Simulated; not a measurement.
# Calculations on C2H11NSSi2

Part 1: Relaxation

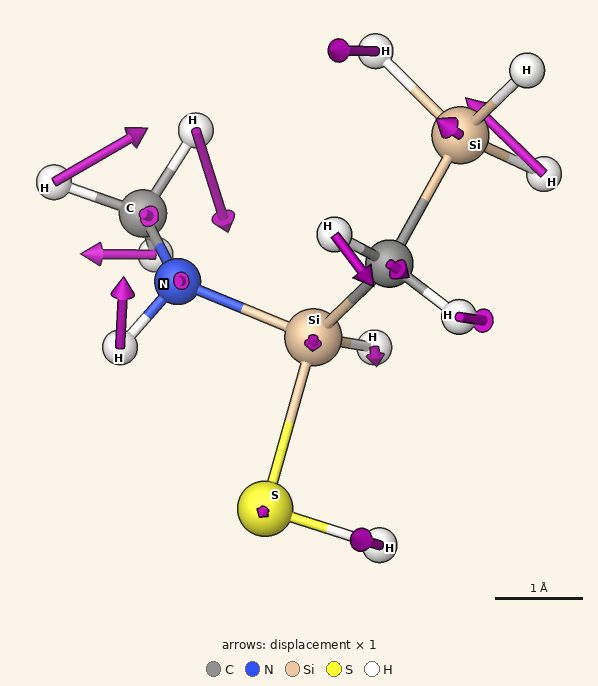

This is a relaxation of C$_{2}$H$_{11}$NSSi$_{2}$. The starting structure is drawn; purple arrows show the displacements, at their true length. The two geometries are superimposed by the best rigid fit.

Style: ball-and-stick. Shown from a free direction.

The run was meant to prepare an end point of a later path (torsion) calculation, from a guessed geometry; whether the relaxed structure still is that end point isn't judged here.

Level of theory: RHF/cc-pVDZ. Set-up: no spin polarisation; force threshold 0.015 eV/Å; at most 40 steps.

> Which element moves most?

Hydrogen: up to 1.60 Å, against 0.43 Å for silicon.

> Describe the change and its energy.

The largest move after the best rigid fit is that of an H atom, 1.60 Å. Largest moves by element: H 1.60 Å, Si 0.43 Å, C 0.36 Å, N 0.24 Å, S 0.14 Å. Some distances before and after: C–Si 1.804 → 1.890 Å, H–S 1.391 → 1.340 Å, C–H 1.140 → 1.090 Å, C–Si 1.866 → 1.898 Å. Bond angles that change, for instance: Si–N–H 108.1° → 118.7°, C–N–H 104.7° → 113.7°, Si–C–Si 106.6° → 115.2°. Among other motions, groups turn about C–Si by about 35°, S–Si by about 30°. After 32 accepted moves (37 points after the start) the energy has fallen by 0.637 eV. Largest force component: 2.7 eV/Å at the start, 0.013 eV/Å at the end. The line search rejected the trial steps at points 11, 12, 15, 35, 36 of the run, counted from 0. The forces were under the threshold at step 32 (counted from 0), but the run went on from there. The run took 2.4 min on 2 threads of Arm Neoverse V2, with other jobs on the host, peak memory 0.46 GiB.

Part 2: Relaxation

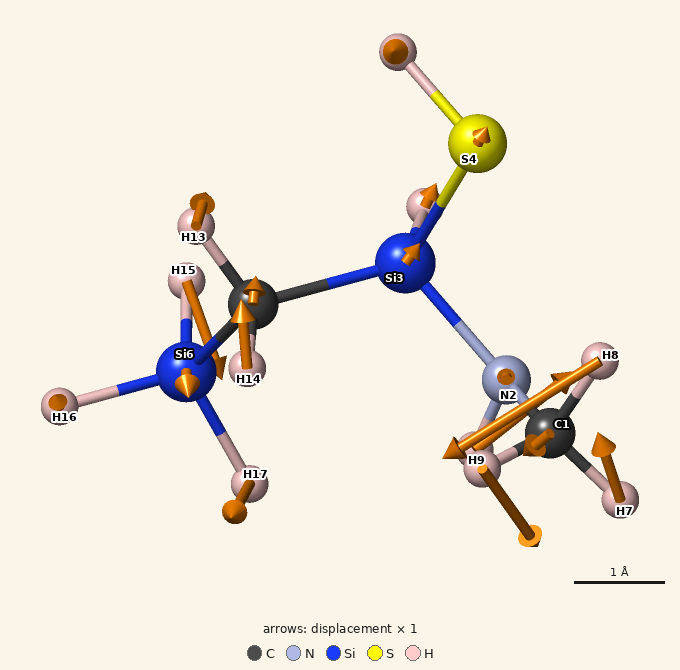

A relaxation of C₂H₁₁NSSi₂. The starting structure is drawn; orange arrows show the displacements, at their true length. The two geometries are superimposed by the best rigid fit.

Style: ball-and-stick. Shown at a tilt.

The run was meant to prepare an end point of a later path (torsion) calculation, from a guessed geometry; whether the relaxed structure still is that end point isn't judged here.

Theory: RHF/cc-pVDZ.

Input file:
```yaml
crystal:
  periodic: [false, false, false]
  atoms:
    - { symbol: C, position_ang: [2.0931, 0.3111, 1.2779] }
    - { symbol: "N", position_ang: [1.5683, -0.1605, -0.0102] }
    - { symbol: Si, position_ang: [0.0188, -0.8653, -0.2907] }
    - { symbol: S, position_ang: [-1.19831, 0.5032, 0.84349] }
    - { symbol: C, position_ang: [-0.14339, -2.5376, 0.36663] }
    - { symbol: Si, position_ang: [0.55771, -3.68851, -0.92467] }
    - { symbol: H, position_ang: [3.0638, 0.8025, 1.1414] }
    - { symbol: H, position_ang: [1.4242, 1.1561, 1.6492] }
    - { symbol: H, position_ang: [2.1315, -0.4231, 2.0562] }
    - { symbol: H, position_ang: [2.2728, -0.8006, -0.356] }
    - { symbol: H, position_ang: [-0.30154, -0.6724, -1.74513] }
    - { symbol: H, position_ang: [-2.38114, -0.08588, 0.40954] }
    - { symbol: H, position_ang: [-1.2012, -2.8423, 0.53575] }
    - { symbol: H, position_ang: [0.38533, -2.69157, 1.2822] }
    - { symbol: H, position_ang: [-0.22321, -3.55444, -2.20598] }
    - { symbol: H, position_ang: [0.43973, -5.09629, -0.47529] }
    - { symbol: H, position_ang: [2.01454, -3.45119, -1.19169] }
basis:
  gaussian: { orbitals: cc-pVDZ }
hamiltonian:
  xc: hf
relax:
  f_tol: 0.015
  max_steps: 40
```

Command:
```bash
dft run input.yaml --threads 2 --pin off --max-ram 3072MiB --backend cpu --events-out ev --progress --plain --runs-dir out
```

Atoms of which element are displaced furthest, and by how much?

Hydrogen: up to 2.09 Å, against 0.52 Å for carbon.

What did the optimiser do to the structure, and how much energy did it gain?

After 32 accepted moves (37 points after the start) the energy has fallen by 68.5 kJ/mol. Largest force component: 2.8 eV/Å at the start, 0.013 eV/Å at the end. The line search rejected the trial steps at points 5, 13, 14, 24, 29 of the run, counted from 0. The largest move after the best rigid fit is that of H8, 2.09 Å. Largest moves by element: H 2.09 Å, C 0.52 Å, Si 0.45 Å, S 0.25 Å, N 0.20 Å. Some distances before and after: Si3–C5 1.804 → 1.884 Å, S4–H12 1.391 → 1.341 Å, C1–H8 1.140 → 1.091 Å, Si3–S4 2.154 → 2.189 Å. Among the angles between lasting bonds that change: N2–Si3–S4 99.3° → 109.2°, Si3–C5–Si6 106.6° → 115.5°, C1–N2–H10 104.7° → 112.8°. Among other motions, groups turn about Si3–C5 by about 30°.

Part 3: Path

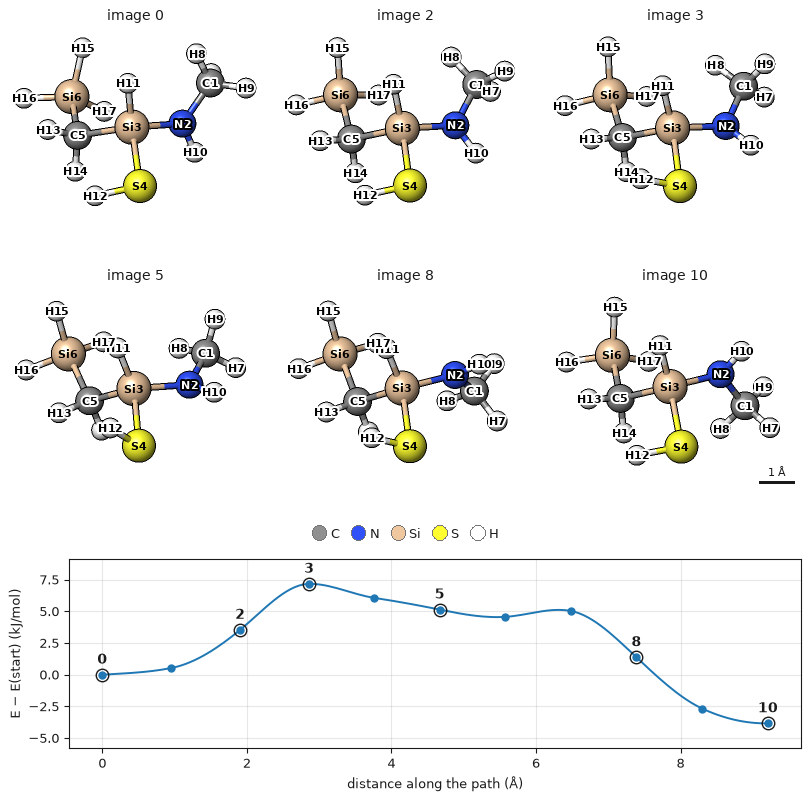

NEB run on C2H11NSSi2. Images are numbered from 0 (start) to 10 (end). The picture is a ball-and-stick view, seen from a free direction.

Method: RHF/cc-pVDZ.

Input
```yaml
crystal:
  periodic: [false, false, false]
  atoms:
    - { symbol: C, position_ang: [1.951673, 0.141231, 1.55319] }
    - { symbol: "N", position_ang: [1.495669, -0.213002, 0.222478] }
    - { symbol: Si, position_ang: [0.061243, -1.068597, -0.205859] }
    - { symbol: S, position_ang: [0.679227, -2.610195, -1.616866] }
    - { symbol: C, position_ang: [-1.301008, -0.031809, -1.006238] }
    - { symbol: Si, position_ang: [-1.671521, 1.619412, -0.146719] }
    - { symbol: H, position_ang: [1.971491, 1.224604, 1.706233] }
    - { symbol: H, position_ang: [1.281901, -0.283776, 2.301021] }
    - { symbol: H, position_ang: [2.954085, -0.247849, 1.751948] }
    - { symbol: H, position_ang: [2.10671, 0.097876, -0.507816] }
    - { symbol: H, position_ang: [-0.468718, -1.663649, 1.046272] }
    - { symbol: H, position_ang: [-0.493106, -2.741571, -2.25256] }
    - { symbol: H, position_ang: [-2.220739, -0.62883, -1.026107] }
    - { symbol: H, position_ang: [-1.039992, 0.181949, -2.048496] }
    - { symbol: H, position_ang: [-1.807207, 1.429646, 1.325168] }
    - { symbol: H, position_ang: [-2.943208, 2.199916, -0.659996] }
    - { symbol: H, position_ang: [-0.5755, 2.594343, -0.395552] }
basis:
  gaussian: { orbitals: cc-pVDZ }
hamiltonian:
  xc: hf
neb:
  order_check: false
  images: 9
  f_tol: 0.05
  max_iterations: 31
  initial_path: idpp
  final_atoms:
    - { symbol: C, position_ang: [2.16164665, 0.33076814, 0.71130147] }
    - { symbol: "N", position_ang: [1.01128435, -0.45775635, 1.11868079] }
    - { symbol: Si, position_ang: [-0.14518999, -1.17215751, 0.04993917] }
    - { symbol: S, position_ang: [0.88818699, -2.51957374, -1.33073341] }
    - { symbol: C, position_ang: [-1.10436588, 0.11601333, -0.93526266] }
    - { symbol: Si, position_ang: [-1.7973726, 1.56829218, 0.07527002] }
    - { symbol: H, position_ang: [3.04939029, -0.27691265, 0.50856412] }
    - { symbol: H, position_ang: [1.93021676, 0.88634541, -0.19865182] }
    - { symbol: H, position_ang: [2.41646289, 1.06299637, 1.48045434] }
    - { symbol: H, position_ang: [1.15759444, -0.93746109, 1.98716438] }
    - { symbol: H, position_ang: [-1.07251912, -1.95351541, 0.90483457] }
    - { symbol: H, position_ang: [-0.11928684, -2.67550363, -2.20134685] }
    - { symbol: H, position_ang: [-1.94163684, -0.3930807, -1.42730625] }
    - { symbol: H, position_ang: [-0.47457114, 0.51749006, -1.73599012] }
    - { symbol: H, position_ang: [-2.49170819, 1.07811368, 1.29730068] }
    - { symbol: H, position_ang: [-2.78011922, 2.33118548, -0.74403828] }
    - { symbol: H, position_ang: [-0.70701257, 2.49445544, 0.47992085] }
```

Run as
```bash
dft run input.yaml --threads 2 --pin off --max-ram 3072MiB --backend cpu --events-out ev --progress --plain --runs-dir out
```

> Describe the mechanism and the energy profile.

The highest point, image 3, lies 7.2 kJ/mol above the start and 11.0 kJ/mol above the end; the end is at −3.8 kJ/mol relative to the start. The motion is a rotation about the N2–Si3 bond by about 155°. No bond forms or breaks between the ends. Among the angles between lasting bonds that change up to the highest image: N2–Si3–H11 106.6° → 113.2°, Si3–C5–Si6 115.2° → 120.1°. The band converged in 21 iterations. The largest component of the band force went from 2.3 to 0.033 eV/Å. The climbing image converged on the top of the path. Its vibrational analysis gives one imaginary mode (112i cm⁻¹), as a transition state must have.

Cost: 11 min on 2 threads of Arm Neoverse V2, on a shared host, peak memory 0.47 GiB.
